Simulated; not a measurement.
**BH5O4Si: single point in a Gaussian basis**

Aim: a single point in a Gaussian basis, for BH5O4Si, run from a script. SMILES: BO[Si](O)(O)O.

Computed with the Python package of the program. Level of theory: Hartree-Fock/cc-pVDZ.

## 1. The system

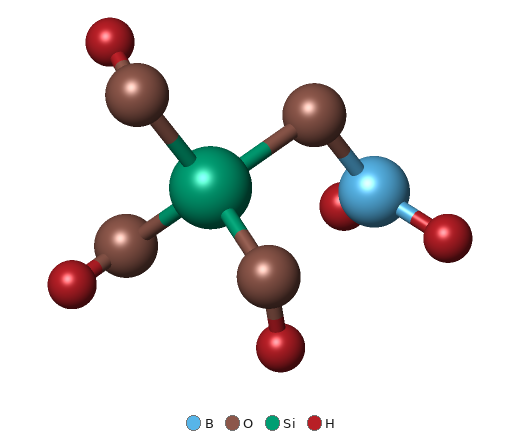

The starting structure, viewed from a chosen angle; boron blue, oxygen brown, silicon teal, hydrogen red.

The script holds or builds the structure itself.

## 2. The script

Input file run_energy.py:

```python
# -*- coding: utf-8 -*-
"""Electronic structure of the BH5O4Si molecule."""

import sys

import dft as az
import numpy as np
import pandas as pd

molecule = (
    az.Crystal.molecule()
    .atom("B", [0.7244, -1.5529, 1.0474])
    .atom("O", [1.2793, -0.2706, 0.5509])
    .atom("Si", [-0.0085, 0.6267, -0.2312])
    .atom("O", [-1.1149, 1.0537, 0.9237])
    .atom("O", [0.6891, 2.0593, -0.8904])
    .atom("O", [-0.6691, -0.2855, -1.4909])
    .atom("H", [0.702, -2.4705, 0.357])
    .atom("H", [0.2713, -1.5458, 2.1232])
    .atom("H", [-1.8002, 0.2842, 0.9862])
    .atom("H", [1.3684, 1.7581, -1.5001])
    .atom("H", [-1.3764, 0.2862, -1.8552])
)

job = (
    molecule.calculation()
    .basis(gaussian="cc-pVDZ")
    .functional("hf")
    .forces()
)
try:
    rep = job.run(threads=1, backend="cpu").report
except az.DftError as error:
    sys.exit(f"{type(error).__name__}: {error}")

for key in ("converged", "free_energy_ev", "reference_energy_ev", "n_frozen", "n_occupied", "n_virtual"):
    print(f"{key:22s} {rep[key]}")

symbols = [site.symbol for site in molecule.cartesian_sites]
forces = np.array(rep["forces_ev_ang"])
print("largest force", round(float(np.linalg.norm(forces, axis=1).max()), 4), "eV/A, rms", round(float(np.sqrt((forces ** 2).mean())), 4))

charges = rep["charge_distribution"]
table = pd.DataFrame({"atom": symbols, "mulliken": charges["mulliken_charges_e"], "lowdin": charges["lowdin_charges_e"]})
print(table.round(3).to_string())
print("dipole (e A):", np.round(charges["dipole_moment_e_ang"], 4) + 0.0)
```

## 3. Launch

The run is started by

```bash
python run_energy.py
```

The program printed:

```text
converged              True
free_energy_ev         -16766.817495951727
reference_energy_ev    -16766.817495951727
n_frozen               0
n_occupied             [28, 28]
n_virtual              [85, 85]
largest force 4.2722 eV/A, rms 1.684
   atom  mulliken  lowdin
0     B     0.380  -0.135
1     O    -0.584   0.112
2    Si     1.263  -0.086
3     O    -0.507   0.062
4     O    -0.486   0.056
5     O    -0.503   0.071
6     H    -0.086  -0.039
7     H    -0.096  -0.037
8     H     0.227   0.046
9     H     0.191  -0.036
10    H     0.202  -0.014
dipole (e A): [-0.4158 -0.3655 -0.2505]
```

Run time: 2.4 s. Hardware: 1 thread of Arm Neoverse V2, shared host; peak memory 0.32 GiB.

## 4. Size and end state of the run

From the engine's report, whether the script printed it or not:

```
             item         value
SCF cycles in all            12
         orbitals           113
total energy (eV)  -16766.81750
```

## 5. The command-line twin

The engine's input of that run, saved to a file, gives the whole log.

Input file input.yaml:

```yaml
crystal:
  periodic: [false, false, false]
  atoms:
    - { symbol: B, position_ang: [0.7244, -1.5529, 1.0474] }
    - { symbol: O, position_ang: [1.2793, -0.2706, 0.5509] }
    - { symbol: Si, position_ang: [-0.0085, 0.6267, -0.2312] }
    - { symbol: O, position_ang: [-1.1149, 1.0537, 0.9237] }
    - { symbol: O, position_ang: [0.6891, 2.0593, -0.8904] }
    - { symbol: O, position_ang: [-0.6691, -0.2855, -1.4909] }
    - { symbol: H, position_ang: [0.702, -2.4705, 0.357] }
    - { symbol: H, position_ang: [0.2713, -1.5458, 2.1232] }
    - { symbol: H, position_ang: [-1.8002, 0.2842, 0.9862] }
    - { symbol: H, position_ang: [1.3684, 1.7581, -1.5001] }
    - { symbol: H, position_ang: [-1.3764, 0.2862, -1.8552] }
basis:
  gaussian: { orbitals: cc-pVDZ }
hamiltonian:
  xc: hf
output:
  forces: true
```

The run is started by

```bash
dft run input.yaml --threads 1 --pin off --max-ram 4096MiB --backend cpu --events-out ev --progress --plain --runs-dir out
```

The program printed (excerpt; [...] marks lines left out):

```text
Warning: RAYON_NUM_THREADS=1 ignored (pool sized by the plan → 1); use --threads N
[...]
Functional definition: HF
[...]
1042 factors; integrals over basis functions are off by at most 1.6e-3 eV
[...]
mean field -16766.81749595 eV, -616.1691780191 hartree, gradient 2.2e-5 eV, S^2 0.000000; 0 other end points of the search recorded, 0 dependent functions left out
[...]
reference -16766.81749595 eV, -616.1691780191 hartree; 28, 28 occupied and 85, 85 virtual orbitals, 1042 factors
Total energy: -16766.81749595 eV, -616.1691780191 hartree
Atom 0 at     0.724400    -1.552900     1.047400 Å, force     1.822913     3.637678    -0.670181 eV/Å
Atom 1 at     1.279300    -0.270600     0.550900 Å, force    -3.726364    -2.010609    -0.568950 eV/Å
Atom 2 at    -0.008500     0.626700    -0.231200 Å, force     3.202263     1.018146     0.001260 eV/Å
Atom 3 at    -1.114900     1.053700     0.923700 Å, force    -2.581395    -3.149472    -0.531340 eV/Å
Atom 4 at     0.689100     2.059300    -0.890400 Å, force    -0.558791    -2.368047     0.441659 eV/Å
Atom 5 at    -0.669100    -0.285500    -1.490900 Å, force    -0.955351     1.731020     0.749326 eV/Å
Atom 6 at     0.702000    -2.470500     0.357000 Å, force     0.140314    -1.101181    -0.847674 eV/Å
Atom 7 at     0.271300    -1.545800     2.123200 Å, force    -0.275008    -0.086936     0.835153 eV/Å
Atom 8 at    -1.800200     0.284200     0.986200 Å, force     2.240103     2.971857     0.103173 eV/Å
Atom 9 at     1.368400     1.758100    -1.500100 Å, force    -0.305881     0.559539     0.357435 eV/Å
Atom 10 at    -1.376400     0.286200    -1.855200 Å, force     0.997199    -1.201996     0.130140 eV/Å
Dipole moment:    -0.415776    -0.365469    -0.250537 e Å
```

It took 1.9 s on 1 thread of Arm Neoverse V2, shared host; peak memory 0.2 GiB.

Script and command line differ by 0.000 meV in the energy.

## 6. Results

| quantity | value |
| --- | --- |
| total energy | -16766.8175 eV |
| largest force | 4.272 eV/Å |
| dipole moment | 2.92 D |

Forces reach 4.27 eV/Å, so the atoms aren't at rest. Reading the output:
- The geometry is a force-field or estimated start, not a minimum of this method, and the basis set is short of its limit.
- The Löwdin charges here are taken after orthogonalising the functions within each atom; they differ from plain Löwdin charges, and their signs can be unphysical.
